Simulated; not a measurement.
System: WAu, space group F-43m (No. 216) (cell built by us, not taken from a database).

Starting cell:
```
CELL_PARAMETERS angstrom
0.00000 2.90921 2.90921
2.90921 0.00000 2.90921
2.90921 2.90921 0.00000
ATOMIC_POSITIONS crystal
W 0.00000 0.00000 0.00000
Au 0.75000 0.75000 0.75000
```

Method: all-electron LAPW DFT, no spin polarisation; energies at scaled volumes of the given cell, shape and fractions fixed, counted from the fit's minimum, third-order Birch-Murnaghan fit. Level: PBE.

k mesh 8×8×8; occupations Fermi–Dirac; smearing width 0.05 eV; potentials all electron LAPW, scalar relativistic; program settings basis error eV/atom 0.0005.

Predict the energy and pressure against volume. The volume takes the values 23.14, 23.64, 24.13, 24.62, 25.11, 25.61, 26.10 Å³/atom.

A third-order Birch–Murnaghan fit gives V0 = 24.64 Å³/atom, B0 = 126 GPa and B′ = 5.0. The energy is 40.07 meV/atom at volume 23.14 Å³/atom and 30.46 meV/atom at 26.10 Å³/atom; the lowest computed point is at volume 24.62 Å³/atom (0.00 meV/atom). The pressure falls from 9.16 GPa at volume 23.14 Å³/atom to −6.29 GPa at 26.10 Å³/atom, and changes sign near 24.64 Å³/atom.

```
volume (Å³/atom)  energy (meV/atom)  pressure (GPa)
           23.14              40.07            9.16
           23.64              17.23            5.77
           24.13               4.24            2.75
           24.62               0.00            0.07
           25.11               3.52           -2.31
           25.61              13.94           -4.42
           26.10              30.46           -6.29
```

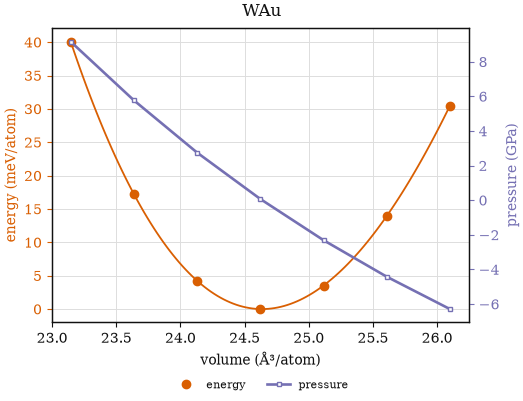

Caveats: spin-orbit coupling left out, heavy elements.

The PBE equation of state behind this (2 atoms in its input) needed 2.9 min (wall time) on one thread of Intel Xeon 6975P-C (Granite Rapids). The host was shared with other jobs. The program was a development build.
